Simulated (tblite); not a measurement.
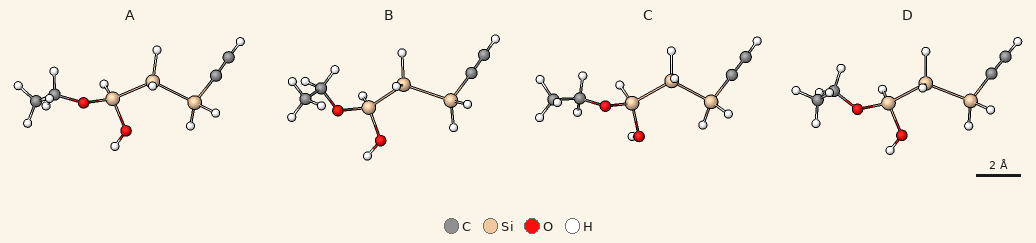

4 geometries from one relaxation of C$_{4}$H$_{12}$O$_{2}$Si$_{3}$, in shuffled order. The picture is a ball-and-stick view, seen at a tilt.

The calculation used GFN2-xTB geometry optimisation, gas phase (tblite 0.8.0). 

> Order the frames from highest to lowest energy.

C, A, D, B. They are steps 0, 35, 77, 140, at +1.309 eV, +0.228 eV, +0.077 eV relative to the last. The largest move after the best rigid fit is that of an H atom, 1.55 Å. By element the largest moves are H 1.55 Å, O 1.36 Å, Si 0.92 Å, C 0.57 Å. Among the contacts that change: O–Si 1.728 → 1.625 Å, Si–Si 2.207 → 2.295 Å, Si–Si 2.241 → 2.318 Å, C–H 1.123 → 1.087 Å. Among the angles between lasting bonds that change: Si–O–C 106.5° → 127.1°, Si–Si–H 106.5° → 118.0°, Si–O–H 109.8° → 120.0°. Among other motions, groups turn about O–Si by about 85°, O–Si by about 75°, C–C by about 50°. Over 140 geometry steps the energy falls by 1.309 eV.

Cost: the GFN2-xTB geometry optimisation behind this (21 atoms in its input) took 2.8 s of wall time on one thread of Arm Neoverse N1, with a peak memory of 0.19 GiB. The host was shared, so the time is rough.
